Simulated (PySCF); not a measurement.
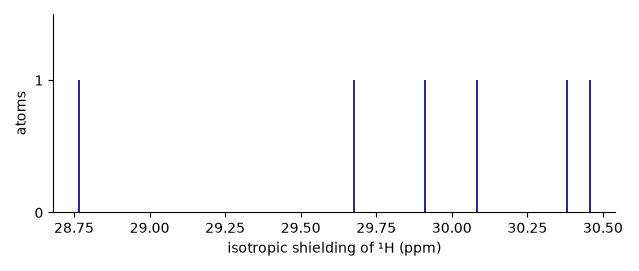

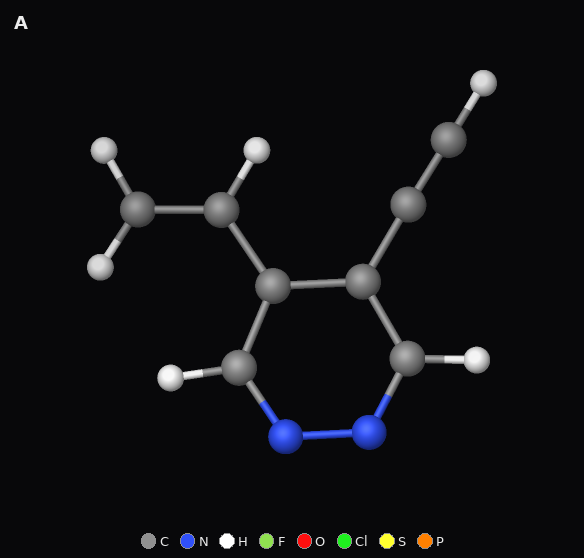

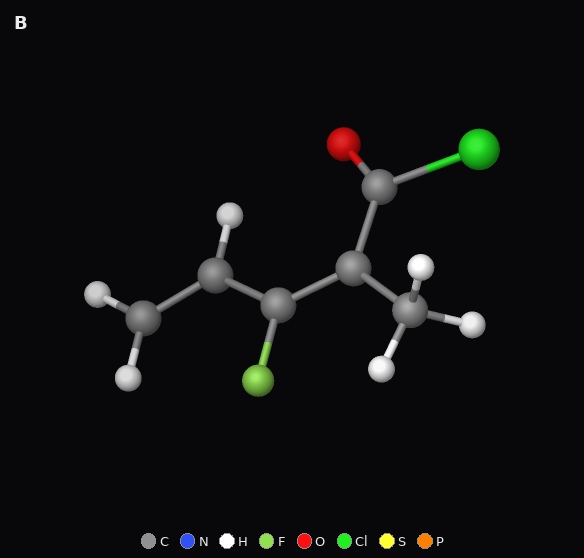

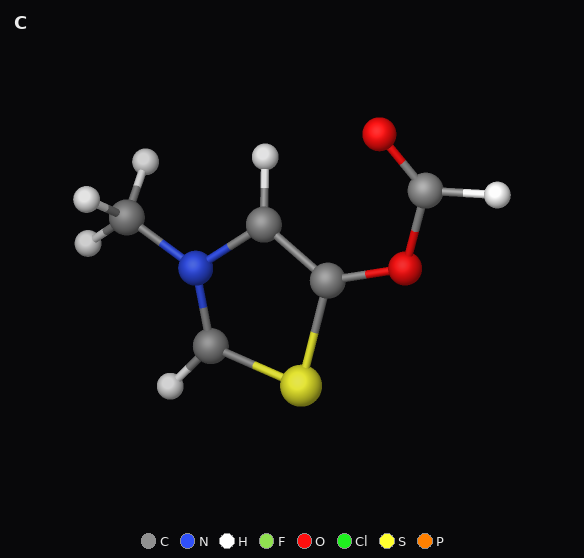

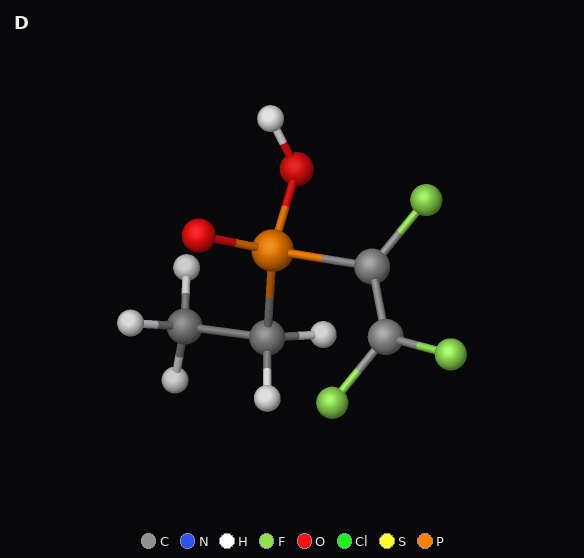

The sticks are computed shieldings of one of the molecules, for one fixed geometry (GFN2-xTB) with near-equal lines merged to their mean. Low shielding means a high chemical shift. Method: GIAO PBE0/pcSseg-1 NMR shielding, non-relativistic, gas phase (PySCF 2.14.0).

Match the spectrum to a structure.

Answer. D, `CC[P@](=O)(O)C(F)=C(F)F`. Its 6 H atoms give lines at 28.77, 29.68, 29.91, 30.08, 30.38, 30.46 ppm.

The geometry is semi-empirical. Around P such bond lengths and angles can be off by a tenth of an ångström or more and by several degrees, and values that hang on the shape move with them.

Run times: 4 timed runs behind this (PBE0/pcSseg-1 NMR shielding; inputs of 15 to 16 atoms) took 21 to 62 s of wall time each, on one thread (processor not recorded).
